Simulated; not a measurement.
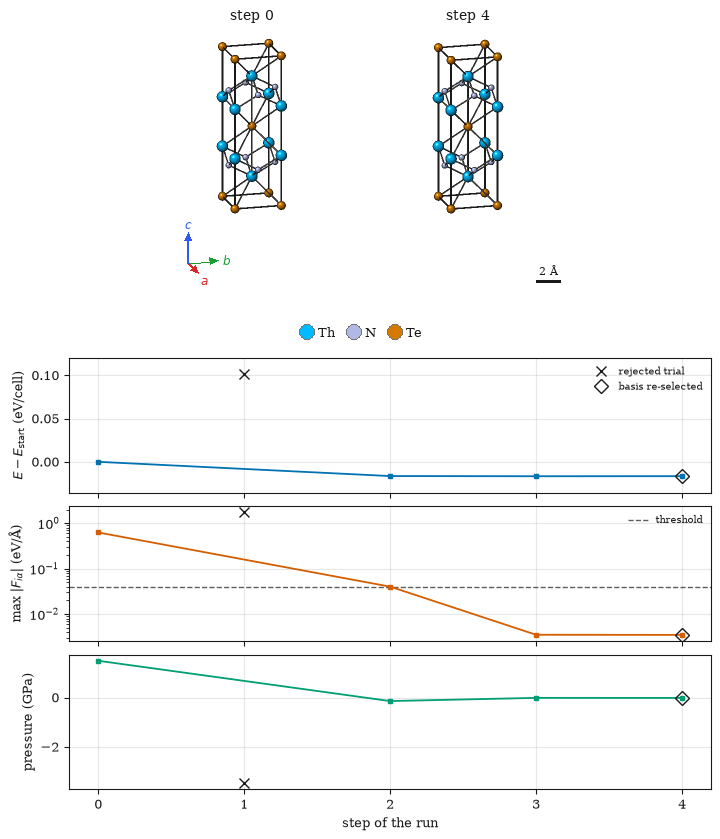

First and last geometry of a relaxation of solid Th$_{2}$TeN$_{2}$ (built on the La2O2Te type) (coarse preliminary run), with the history of the run. The picture is a ball-and-stick view of the conventional cell (2 times the calculation's cell), seen slightly off an axis. Lengths and directions refer to the drawn axes.

Case: volume 22.200 Å^3/atom.

Theory: DFT PBE, scalar-relativistic, plane waves, PAW. (plane-wave cutoff 420 eV; k-point mesh 6 × 6 × 6; occupations gaussian; smearing width 0.05 eV; no spin polarisation; cell relaxed at fixed volume; force threshold 0.04 eV/Å; at most 40 steps)

Question: Did the run converge, and what did it change?

Answer: It converged. The largest moves relative to the cell, 0.023 Å, are those of Th atoms. N and Te stay in place. The drawn cell changes at constant volume: a = b 4.092 → 4.106 Å (+0.3 %), c 13.255 → 13.168 Å (−0.7 %). Some distances before and after: Te–Th 3.628 → 3.614 Å, N–Th 2.335 → 2.348 Å, Te–Th 4.439 → 4.432 Å. The space group stays I4/mmm (No. 139). The energy falls by 16.6 meV per cell of the calculation in 2 accepted moves (4 points after the start). The largest force component goes from 0.63 to 0.0035 eV/Å. The pressure goes from 1.49 to −0.02 GPa. The line search rejected the trial step at point 1 of the run. At 1 point the geometry stayed and the basis and grid were re-selected for the new cell (energy shift of 0.1 meV per cell of the calculation at most each time).

Timing: the PBE fixed-volume relaxation behind this (5 atoms in its input) took 7.9 s of wall time on 8 threads (processor not recorded). The program was a development build.
